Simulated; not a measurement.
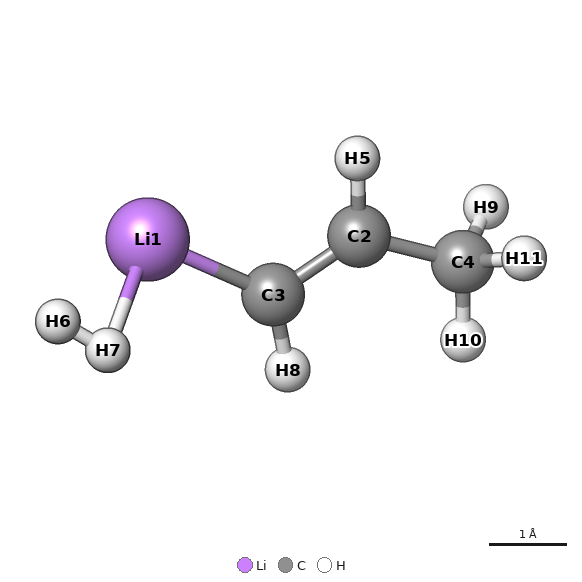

Numbered structure. Computed geometry: PBE-D4/def2-SVP optimisation. No frequency run is at hand to confirm it as a minimum.

What are the angles C3–Li1–H7, C3–C2–C4, C3–C2–H5, C4–C2–H5, Li1–C3–C2, Li1–C3–H8, C2–C3–H8, C2–C4–H9, C2–C4–H10, C2–C4–H11, Li1–H7–H6?

| angle | degrees |
| --- | --- |
| C3–Li1–H7 | 100.2 |
| C3–C2–C4 | 127.8 |
| C3–C2–H5 | 119.8 |
| C4–C2–H5 | 112.4 |
| Li1–C3–C2 | 119.2 |
| Li1–C3–H8 | 129.9 |
| C2–C3–H8 | 110.8 |
| C2–C4–H9 | 111.8 |
| C2–C4–H10 | 111.1 |
| C2–C4–H11 | 112.0 |
| Li1–H7–H6 | 90.7 |

Timing: the calculation behind this (11 atoms in its input) took 67 s of wall time on 2 threads of Arm Neoverse V1. The host was shared, so the time is rough. The program was a development build.
